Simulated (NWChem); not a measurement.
## Run report: BH$_{2}$O, energy and gradient calculation

The run: energy and gradient calculation of BH$_{2}$O, multiplicity 2, SMILES [BH]O. Method and program: PBE0/cc-pVTZ, UKS (NWChem 7.3.0).

The geometry comes from this level: PBE0-D4/def2-TZVP.

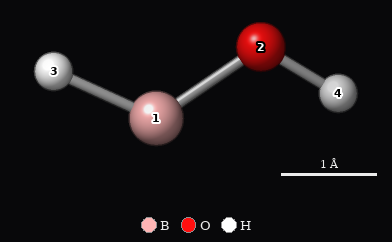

The structure (ball-and-stick view, seen on its broad side; atoms are numbered from 1 in the order of the input). Bond lengths as drawn: B–H 1.20 Å, B–O 1.33 Å and H–O 0.96 Å.

Input file:
```python
from ase import Atoms
from ase.calculators.nwchem import NWChem

system = Atoms(['B', 'O', 'H', 'H'], positions=[
    [-0.006100, -0.485500, 0.388300],
    [0.119700, 0.544500, -0.448600],
    [-1.064200, -1.032400, 0.540300],
    [1.006100, 0.913200, -0.500300],
])

calc = NWChem(
    label='nw',
    theory='dft',
    memory='2200 mb',
    basis='cc-pVTZ',
    basispar='spherical bse',
    dft={'xc': 'pbe0', 'mult': '2', 'grid': 'xfine', 'convergence': 'energy 1e-08', 'iterations': '100', 'mulliken': None},
)
system.calc = calc

forces = system.get_forces()
e = system.get_potential_energy()
print(f"E = {e:.6f} eV")
print("forces (eV/A):")
for s, f in zip(system.symbols, forces):
    print(f"{s:2s} {f[0]:10.5f} {f[1]:10.5f} {f[2]:10.5f}")
```

File nw.nwi:
```
title "nw"

permanent_dir nw

scratch_dir nw

start nw

geometry units angstrom nocenter noautosym noautoz
  B  -6.1000000000000004e-03 -4.8549999999999999e-01 3.8829999999999998e-01
  O  1.1970000000000000e-01 5.4449999999999998e-01 -4.4860000000000000e-01
  H  -1.0642000000000000e+00 -1.0324000000000000e+00 5.4030000000000000e-01
  H  1.0061000000000000e+00 9.1320000000000001e-01 -5.0029999999999997e-01
end

memory 2200 mb

basis spherical bse noprint
   * library cc-pVTZ
end

dft
  xc pbe0
  mult 2
  grid xfine
  convergence energy 1e-08
  iterations 100
  mulliken
end

task dft gradient
```

Launched with:
```bash
export ASE_NWCHEM_COMMAND="nwchem PREFIX.nwi > PREFIX.nwo"
python run.py
```

Log:
```
E = -2752.566323 eV
forces (eV/A):
B     0.01579   -0.01759    0.01928
O     0.04921    0.04607   -0.02489
H     0.00247    0.01059   -0.00802
H    -0.06741   -0.03908    0.01358
```

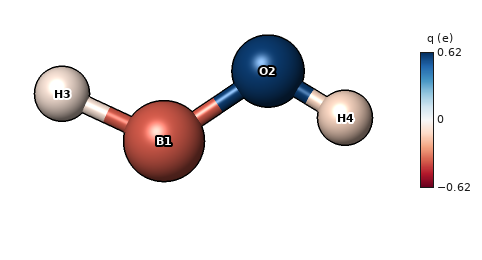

Löwdin charges, as the colour of each atom (ball-and-stick view, seen at a tilt; atoms are numbered from 1 in the order of the input). By element: B −0.38, O +0.59 and H −0.13 to −0.08 e.

Results in brief:

- outcome: converged
- total energy: −101.154947 hartree
- basis functions: 88
- largest force: 0.079 eV/Å
- ⟨S²⟩: 0.752
- dipole moment: 1.45 D
- hardware: 1 thread of AMD EPYC (Zen 3), 32 GiB of memory available, shared host
- wall time: 71 s
- peak memory: 0.13 GiB
